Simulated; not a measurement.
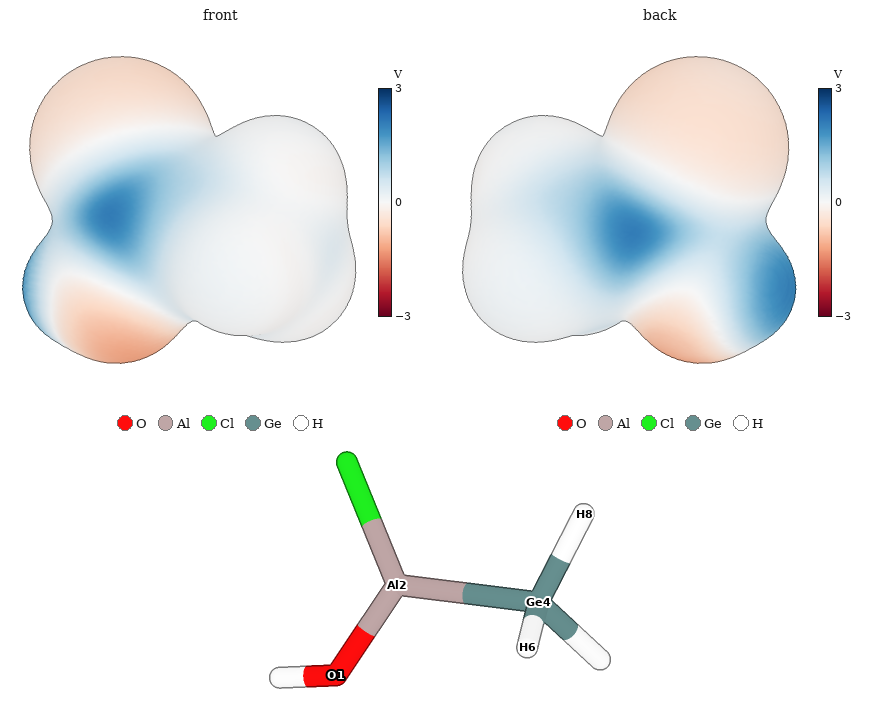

The picture shows: AlClGeH4O. The molecular electrostatic potential painted on the density surface at 0.001 e/bohr³, seen from the front and from behind; the colour scale runs from red (negative) to blue (positive). The bare structure is drawn below in the same view.

The calculation used RKS PBE0/def2-SVP.

```xyz
8

O     1.4867    1.5714   -0.4790
Al    0.8663    0.2610    0.4024
Cl    1.9651   -0.4519    2.0590
Ge   -1.2684   -0.7116   -0.3063
H     2.3025    2.0461   -0.3083
H    -2.3798    0.3565   -0.3051
H    -1.1696   -1.2700   -1.7396
H    -1.7106   -1.8586    0.6211
```

Question: Where is the surface potential most negative and most positive?

Answer: The most negative region (about −1.1 V) lies over O1, the most positive (about +2.0 V) over Al2 and H5. O1 is a likely acceptor of a hydrogen bond.

Time and hardware: the PBE0/def2-SVP relaxation behind this (8 atoms in its input) took 16 s (wall time) on 2 threads of Intel Xeon 6975P-C (Granite Rapids), with a peak memory of 0.26 GiB. The host was shared, and the program was a development build.
